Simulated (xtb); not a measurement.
# GFN0-xTB run of C3H6Se (SMILES CCC=[Se])

What is the vertical singlet–triplet gap of C3H6Se at GFN0-xTB? 

The calculation is run with xtb 6.7.1.

9 further runs of the same task are left out: 9 set aside as unsound or not needed.

## 1. The molecule

C3H6Se: 10 atoms, total charge 0, spin state singlet. SMILES: `CCC=[Se]`. The shape comes from GFN2-xTB, which is rough for such elements, and wasn't checked as a minimum. This is one conformer, not always the lowest.

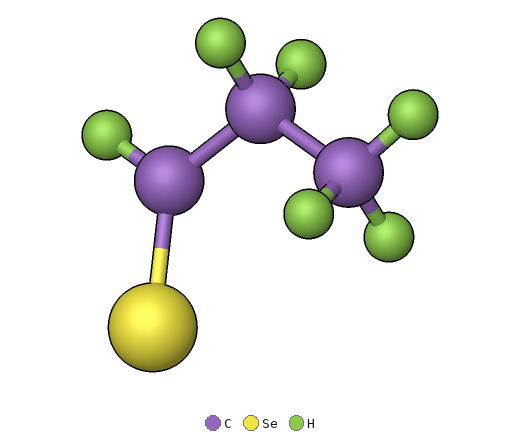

Viewed from a chosen angle; carbon purple, selenium yellow, hydrogen green.

## 2. Energy and forces at GFN0-xTB

The input, struc.xyz:

```xyz
10
C3H6Se
C     -0.57255000     1.02677000    -0.01515000
C     -0.25091000    -0.39382000     0.41692000
C      0.90184000    -1.00818000    -0.28503000
Se     1.90850000    -0.26882000    -1.51390000
H      0.27727000     1.67922000     0.17359000
H     -1.43288000     1.40571000     0.53047000
H     -0.79233000     1.05534000    -1.08024000
H     -1.12061000    -1.04366000     0.26294000
H     -0.04016000    -0.42347000     1.49287000
H      1.12183000    -2.02910000     0.01753000
```

Run with:

```bash
$ xtb struc.xyz --gfn 0 --grad --chrg 0 --uhf 0 > struc.out
```

Standard output:

```text
* xtb version 6.7.1
[...]
          :  # basis functions                  34          :
[...]
          :  # electrons                        24          :
[...]
 Zeroth order Hamiltonian       ...        0 min,  0.000 sec ( 15.048%)
[...]
         ::                     SUMMARY                     ::
         :::::::::::::::::::::::::::::::::::::::::::::::::::::
         :: total energy             -12.902801762526 Eh    ::
         :: gradient norm              0.010143722711 Eh/a0 ::
         :: HOMO-LUMO gap              1.963630063202 eV    ::
         ::.................................................::
         :: H0 energy                -13.044657826924 Eh    ::
         :: repulsion energy           0.167196707678 Eh    ::
         :: electrostat energy        -0.022965682679 Eh    ::
         :: -> Gsolv                   0.000000000000 Eh    ::
         ::    -> Gsasa                0.000000000000 Eh    ::
         ::    -> Gshift               0.000000000000 Eh    ::
         :: dispersion energy         -0.002374960601 Eh    ::
         :: short-range corr.          0.000000000000 Eh    ::
         :: add. restraining           0.000000000000 Eh    ::
         :: total charge              -0.000000000000 e     ::
         :::::::::::::::::::::::::::::::::::::::::::::::::::::
[...]
        12        2.0000           -0.3993223             -10.8661 (HOMO)
        13                         -0.3271602              -8.9025 (LUMO)
[...]
     #   Z          covCN         q      C6AA      α(0)
     1   6 C        3.754    -0.366    31.729     8.128
     2   6 C        3.832    -0.076    24.546     7.136
     3   6 C        2.885    -0.007    29.731     8.911
     4  34 Se       1.012    -0.272   234.302    26.838
     5   1 H        0.925     0.162     1.311     1.791
     6   1 H        0.925     0.129     1.539     1.940
     7   1 H        0.925     0.163     1.308     1.789
     8   1 H        0.924     0.083     1.944     2.180
     9   1 H        0.924     0.084     1.940     2.178
    10   1 H        0.926     0.099     1.794     2.095
[...]
     #   Z sym  total        # sym  WBO       # sym  WBO       # sym  WBO
 ---------------------------------------------------------------------------
     1   6 C    3.980 --     2 C    1.023     6 H    0.984     5 H    0.979
                             7 H    0.979
     2   6 C    3.987 --     3 C    1.046     1 C    1.023     8 H    0.944
                             9 H    0.943
     3   6 C    3.864 --     4 Se   1.819     2 C    1.046    10 H    0.964
     4  34 Se   1.950 --     3 C    1.819
     5   1 H    0.982 --     1 C    0.979
     6   1 H    0.982 --     1 C    0.984
     7   1 H    0.982 --     1 C    0.979
     8   1 H    0.985 --     2 C    0.944
     9   1 H    0.985 --     2 C    0.943
    10   1 H    0.986 --     3 C    0.964
 ---------------------------------------------------------------------------
[...]
          | TOTAL ENERGY              -12.902801762526 Eh   |
          | GRADIENT NORM               0.010143722711 Eh/α |
          | HOMO-LUMO GAP               1.963630063202 eV   |
           -------------------------------------------------
[...]
```

Standard error:

```text
normal termination of xtb
```

Wall time 0.039 s (1 thread of AMD EPYC 9R14 (Zen 4), shared host).

## 3. The triplet

The input, geom.xyz:

```xyz
10

C     -0.57255     1.02677    -0.01515
C     -0.25091    -0.39382     0.41692
C      0.90184    -1.00818    -0.28503
Se     1.90850    -0.26882    -1.51390
H      0.27727     1.67922     0.17359
H     -1.43288     1.40571     0.53047
H     -0.79233     1.05534    -1.08024
H     -1.12061    -1.04366     0.26294
H     -0.04016    -0.42347     1.49287
H      1.12183    -2.02910     0.01753
```

Run with:

```bash
$ xtb geom.xyz --gfn 0 --grad --chrg 0 -u 2 | tee xtb.out
```

Standard output, shortened:

```text
* xtb version 6.7.1
[...]
          :  # basis functions                  34          :
[...]
          :  # electrons                        24          :
[...]
 Zeroth order Hamiltonian       ...        0 min,  0.000 sec ( 12.818%)
[...]
         ::                     SUMMARY                     ::
         :::::::::::::::::::::::::::::::::::::::::::::::::::::
         :: total energy             -12.830639685540 Eh    ::
         :: gradient norm              0.052706485473 Eh/a0 ::
         :: HOMO-LUMO gap              3.799015062806 eV    ::
         ::.................................................::
         :: H0 energy                -12.972495749937 Eh    ::
         :: repulsion energy           0.167196707678 Eh    ::
         :: electrostat energy        -0.022965682679 Eh    ::
         :: -> Gsolv                   0.000000000000 Eh    ::
         ::    -> Gsasa                0.000000000000 Eh    ::
         ::    -> Gshift               0.000000000000 Eh    ::
         :: dispersion energy         -0.002374960601 Eh    ::
         :: short-range corr.          0.000000000000 Eh    ::
         :: add. restraining           0.000000000000 Eh    ::
         :: total charge              -0.000000000000 e     ::
         :::::::::::::::::::::::::::::::::::::::::::::::::::::
[...]
        13        1.0000           -0.3271602              -8.9025 (HOMO)
        14                         -0.1875490              -5.1035 (LUMO)
[...]
          | TOTAL ENERGY              -12.830639685540 Eh   |
          | GRADIENT NORM               0.052706485473 Eh/α |
          | HOMO-LUMO GAP               3.799015062806 eV   |
           -------------------------------------------------
[...]
```

Standard error:

```text
normal termination of xtb
```

Run time: 0.043 s. Hardware: 1 thread of AMD EPYC 9R14 (Zen 4), shared host.

## 4. Outcome

At GFN0-xTB:

| quantity | value |
| --- | --- |
| singlet: total energy | -12.90280 Eh |
| singlet: dipole moment | 4.67 D |
| singlet: HOMO energy | -10.87 eV |
| singlet: LUMO energy | -8.90 eV |
| singlet: HOMO–LUMO gap | 1.96 eV |
| singlet: dispersion energy | -6.24 kJ/mol |
| singlet: largest force on an atom | 0.351 eV/Å |
| singlet: mean polarisability (D4 model) | 63.0 bohr³ |
| triplet: total energy | -12.83064 Eh |
| triplet: dipole moment | 0.37 D |
| triplet: HOMO energy (partly filled) | -8.90 eV |
| triplet: LUMO energy | -5.10 eV |
| triplet: dispersion energy | -6.24 kJ/mol |
| triplet: largest force on an atom | 2.040 eV/Å |
| triplet: mean polarisability (D4 model) | 63.0 bohr³ |
| vertical energy of the triplet above the singlet | 1.964 eV |

The method runs without spin polarisation, so open shells lack the exchange term that lowers high spin: such gaps come out too high and can have the wrong sign. The largest force (singlet) is 0.35 eV/Å: the shape isn't a stationary point for this species at this level. At this shape the triplet lies 1.96 eV (45 kcal/mol) above the singlet.
